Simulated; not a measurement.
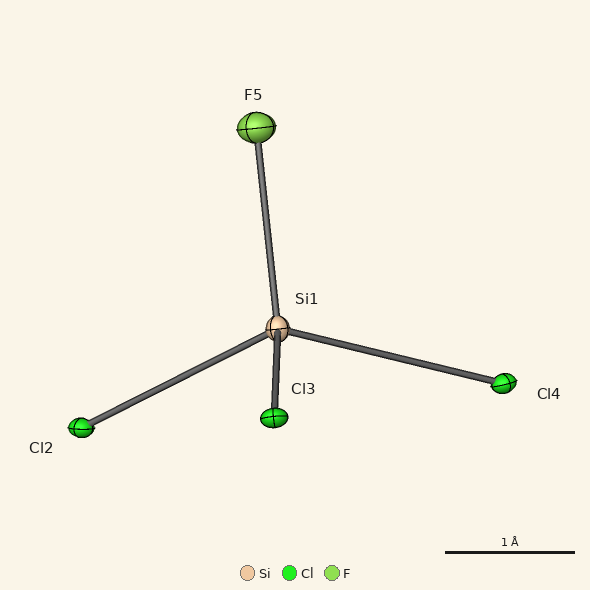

Displacement ellipsoids at the 50 % level, enlarged 2 times, from the internal vibrations of the free molecule (harmonic, no overall translation or rotation; no half-axis is drawn under 0.075 Å). Vibrations computed with RKS PBE0-D4/def2-TZVP. Temperature: 0 K (zero-point motion alone).

Give the displacement parameters, one line for each set of equivalent atoms.

```
         atom  U_eq (Å²)   rms amplitudes (Å)
          Si1     0.0010  0.031, 0.031, 0.033
Cl2, Cl3, Cl4    0.00095  0.024, 0.033, 0.034
           F5     0.0022  0.039, 0.050, 0.050
```

Time and hardware: the PBE0-D4/def2-TZVP vibrational analysis behind this needed 27 s of wall time on one NVIDIA H100 GPU, with 5 threads of AMD EPYC 7R13. Shared host and GPU; development build.
